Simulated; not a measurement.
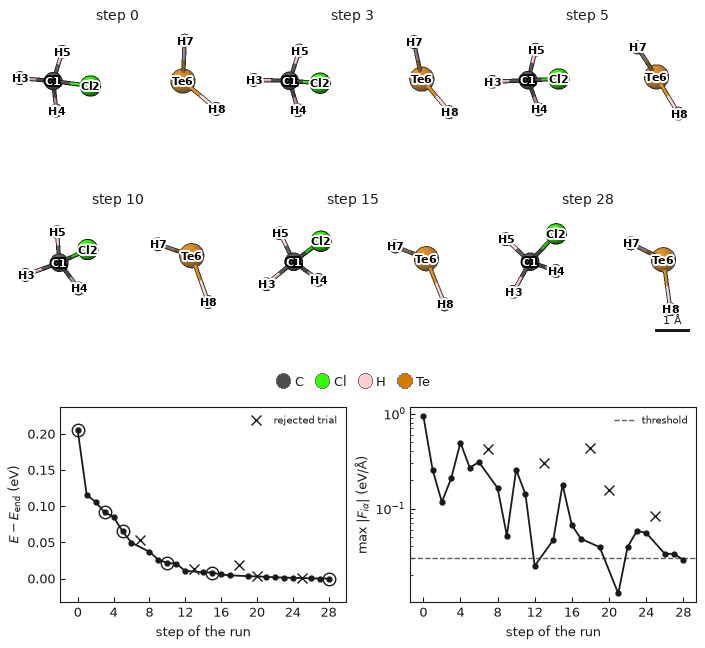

Frames of a relaxation of CH5ClTe (coarse preliminary run), marked on the history of the run. Style: ball-and-stick. Shown at a tilt.

Level of theory: RKS PBE-D4/def2-SVP.

Input file:
```yaml
crystal:
  periodic: [false, false, false]
  atoms:
    - {symbol: C, position_ang: [-0.100800, 0.084600, -1.659200]}
    - {symbol: Cl, position_ang: [1.382300, 0.133100, -0.684100]}
    - {symbol: H, position_ang: [0.178800, 0.003800, -2.704800]}
    - {symbol: H, position_ang: [-0.654900, 1.000700, -1.480300]}
    - {symbol: H, position_ang: [-0.681900, -0.779100, -1.350600]}
    - {symbol: Te, position_ang: [-0.757500, 0.022000, 2.350300]}
    - {symbol: H, position_ang: [0.268800, -1.252900, 2.260400]}
    - {symbol: H, position_ang: [0.365100, 0.787800, 3.268300]}
basis:
  gaussian: {orbitals: def2-SVP}
hamiltonian: {xc: pbe, dispersion: d4}
relax: {f_tol: 0.03, max_steps: 250}
```

Launched with:
```bash
dft run in.yaml --threads 4 --pin off --events-out ev --progress --plain --max-ram 9574MiB
```

Q: What happens along the run?

A: Over 23 accepted moves (28 points after the start) the energy falls by 0.205 eV. Largest force component: 0.95 eV/Å at the start, 0.029 eV/Å at the end. The line search rejected the trial steps at points 7, 13, 18, 20, 25 of the run. The forces were under the threshold at step 12, but the run went on from there. The largest moves after the best rigid fit, 1.15 Å, are those of H3 and H4. By element the largest moves are H 1.15 Å, Cl 1.10 Å, Te 0.36 Å, C 0.23 Å. Near-neighbour distances that change, for instance: Te6–H7 1.639 → 1.687 Å, Te6–H8 1.640 → 1.681 Å, C1–H3 1.085 → 1.106 Å, C1–Cl2 1.776 → 1.795 Å. From step 0 to 3: Cl2 moves most (0.28 Å), energy −0.113 eV. From step 3 to 5: H7 moves most (0.39 Å), energy −0.026 eV. From step 5 to 10: H7 moves most (0.50 Å), energy −0.043 eV. From step 10 to 15: H atoms move most (0.35 Å), energy −0.014 eV. From step 15 to 28: H3 moves most (0.41 Å), energy −0.008 eV.

Limits of the set-up: the start holds two separate molecules, 3.4 Å apart at their closest, whose relative position is a soft coordinate.

The run behind this (8 atoms in its input) took 34 s on 4 threads of Arm Neoverse N1. The host was shared, and the program was a development build.
